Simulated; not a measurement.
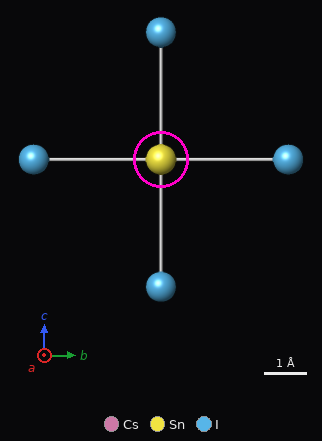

Perfect CsSnI3. Style: ball-and-stick. Shown: the atoms within 6.0 Å of one point, in a slice 4.2 Å thick across the line of sight, along the a axis.

These are results of DFT, PBEsol, PAW, plane waves, not measurements. Set-up: plane-wave cutoff 420 eV; k-point mesh 1 × 1 × 1; mesh shifted by (0.25, 0.25, 0.25); collinear spin. Fermi-Dirac smearing of 0.01 eV. The axes drawn are those of the host's conventional cell.

A tin atom is replaced by boron at the ringed place, in charge state 0. The supercell has 40 sites, and the atoms are relaxed at the host's cell.

Predict the relaxed surroundings of the defect.

Answer. In the host the Sn atom has 6 I at 3.08 Å; the B atom ends with 3 I at 2.21 to 2.22 Å. Of the host's atoms, an iodine atom moves furthest from its site, by 0.80 Å. The B atom itself moves about 1.19 Å from where it was put, the exact value depending on how a shift of the host is counted. The cell's net moment is 1.00 μB.

The relaxed defect, seen from the same direction:

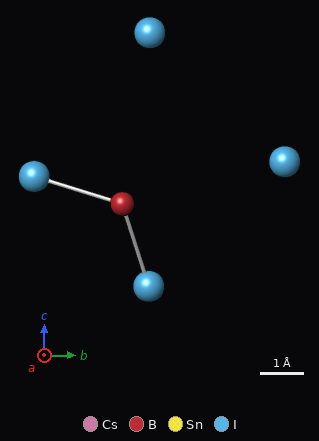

The PBEsol relaxation behind this (40 atoms in its input) took 28 s (wall time) on one NVIDIA H100 GPU, with 4 threads of AMD EPYC 7R13. The command was `dft run in.yaml --threads 4 --pin off --max-ram 42750MiB --runs-dir r --events-out ev --progress --plain --backend cuda --devices 0, --max-vram 37GiB`. The machine was shared, and the program was a development build.
